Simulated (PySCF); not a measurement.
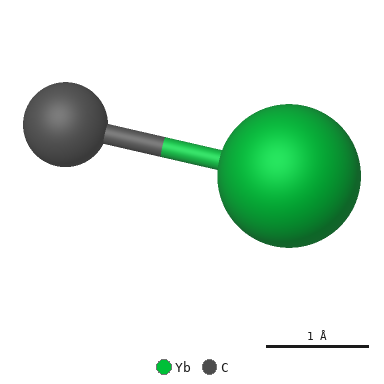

A diatomic species, drawn at its r2SCAN/x2c-SVPall (UKS) bond length. Charge 0, triplet. Singly occupied orbitals: π↑↑. Program: PySCF 2.14.0; spin-free X2C-1e, Gaussian nucleus.

Give the equilibrium distance, the harmonic wavenumber and the dissociation energy to ground-configuration atoms with B3LYP/x2c-SVPall (UKS); CAM-B3LYP/x2c-SVPall (UKS); HF/x2c-SVPall (ROHF); MP2/x2c-SVPall (ROHF); PBE/x2c-SVPall (UKS); SCS-MP2/x2c-SVPall (ROHF); r2SCAN/x2c-SVPall (UKS); r2SCANh/x2c-SVPall (UKS).

The species is CYb.

```
                     level  r_e (Å)  ω_e (cm⁻¹)  D_e (eV)
    B3LYP/x2c-SVPall (UKS)    2.327         410      1.90
CAM-B3LYP/x2c-SVPall (UKS)    2.322         427      1.90
      HF/x2c-SVPall (ROHF)    3.298          41      0.01
     MP2/x2c-SVPall (ROHF)    2.246         459      1.26
      PBE/x2c-SVPall (UKS)    2.258         416      2.52
 SCS-MP2/x2c-SVPall (ROHF)    2.287         436      1.05
   r2SCAN/x2c-SVPall (UKS)    2.262         427      2.65
  r2SCANh/x2c-SVPall (UKS)    2.289         432      2.49
```

The determinant isn't a pure spin state (⟨S²⟩ up to 2.82).
